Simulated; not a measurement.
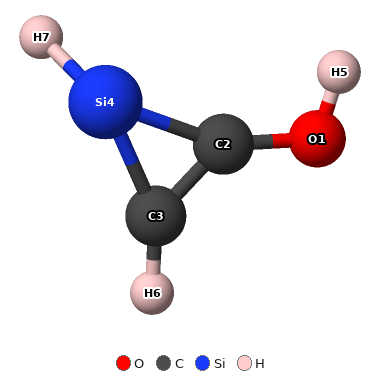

The system is C2H3OSi, spin multiplicity 2; the picture shows the reference structure. The first coordinate is: bond length O1–C2; the second: dihedral H5–O1–C2–C3. Nothing is relaxed (all other coordinates rigid). The grid has 9 × 10 points. Points are written as (first, second). All energies are given in kcal/mol relative to the relaxed molecule at the same level. The calculation used an electronic-structure code, UKS r2SCAN-D4/def2-SVP.

Its coordinates:

```yaml
atoms:
  - { symbol: O, position_ang: [-1.4349, -0.3965, -0.9343] }
  - { symbol: C, position_ang: [-0.2718, -0.1224, -0.3420] }
  - { symbol: C, position_ang: [0.5959, -0.8376, 0.4042] }
  - { symbol: Si, position_ang: [1.1856, 0.8794, 0.1510] }
  - { symbol: H, position_ang: [-1.7780, 0.4180, -1.3291] }
  - { symbol: H, position_ang: [0.6682, -1.8553, 0.7972] }
  - { symbol: H, position_ang: [1.0349, 1.9145, 1.2529] }
```

Range: bond length O1–C2 from 1.147 to 1.867 Å; dihedral H5–O1–C2–C3 from −180 to 144°.

Question: What landscape does the calculation give?

Answer: The lowest grid point is at (1.327 Å, −180°), 0.06 kcal/mol from the relaxed molecule at the same level. A higher local minimum lies near (1.327 Å, 0°) (1.6 kcal/mol above the lowest at that grid point). The highest grid point, (1.867 Å, 72°), lies 56.1 kcal/mol above the lowest. On the interpolated surface the easiest way out of the lowest well to the well at (1.327 Å, 0°) passes a barrier of about 9.6 kcal/mol. Round the minimum the two coordinates are nearly uncoupled.

```csv
"dihedral H5–O1–C2–C3 ↓, bond length O1–C2 →",1.147,1.237,1.327,1.417,1.507,1.597,1.687,1.777,1.867
144,31.1,8.9,2.4,5.0,12.5,22.3,33.0,43.7,53.9
108,39.3,15.7,8.1,9.7,16.4,25.5,35.5,45.7,55.6
72,41.6,17.7,9.8,11.1,17.5,26.5,36.4,46.4,56.2
36,34.4,11.9,5.2,7.5,14.7,24.2,34.7,45.1,55.2
0,28.9,7.5,1.6,4.7,12.4,22.4,33.2,44.0,54.3
−36,32.7,10.5,4.1,6.6,14.0,23.6,34.2,44.7,54.9
−72,40.3,16.7,9.0,10.5,17.1,26.1,36.1,46.2,56.0
−108,40.4,16.6,8.9,10.3,16.9,25.9,35.9,46.0,55.8
−144,32.8,10.3,3.6,5.9,13.2,22.9,33.5,44.1,54.3
−180,27.8,6.1,0.1,3.0,10.8,20.9,31.9,42.8,53.2
```

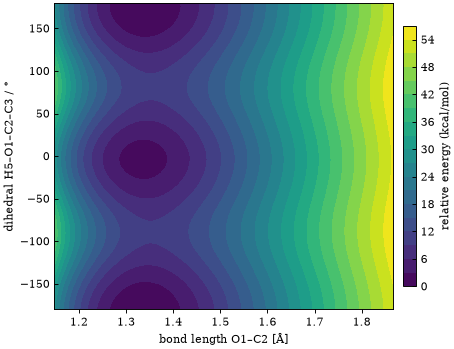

In the figure: filled contours. Between grid points the surface is interpolated.

Time for the 90 points that were run: 9.7 min on 1 thread of Arm Neoverse V2, on a shared host.
